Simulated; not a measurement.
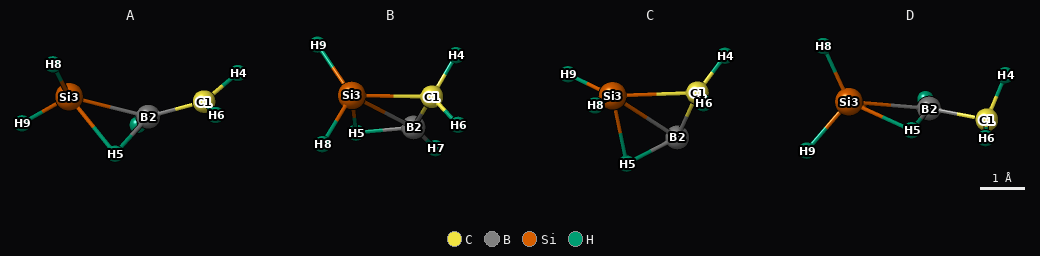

4 geometries from one relaxation of CH₆BSi (charge +1), in shuffled order. The picture is a ball-and-stick view, seen from a free direction.

These are results of RKS PBE-D4/def2-SVP, not measurements. Set-up: force threshold 0.03 eV/Å; at most 250 steps.

**Order the frames from highest to lowest energy.**

D, A, C, B. They are steps 0, 7, 14, 25, at +5.095 eV, +1.209 eV, +0.243 eV relative to the last. After 25 geometry steps the energy has fallen by 5.095 eV. The largest force component goes from 3.6 to 0.018 eV/Å. The largest move after the best rigid fit is that of H9, 2.53 Å. By element the largest moves are H 2.53 Å, C 1.01 Å, Si 0.73 Å, B 0.52 Å. Some distances before and after: C1–Si3 3.191 → 1.851 Å, Si3–H5 1.589 → 1.822 Å, B2–Si3 2.002 → 2.203 Å, B2–H5 1.150 → 1.327 Å. New bonds form: C1–Si3 (3.19 → 1.85 Å). Among the angles between lasting bonds that change: C1–B2–Si3 128.9° → 55.9°, Si3–B2–H7 107.6° → 164.7°, H5–B2–H7 150.3° → 109.0°.

The run behind this (9 atoms in its input) needed 31 s on 2 threads of Arm Neoverse V2. The command was `dft run in.yaml --threads 2 --pin off --events-out ev --progress --plain --max-ram 4352MiB`. The host was shared, so the time is rough. The program was a development build.
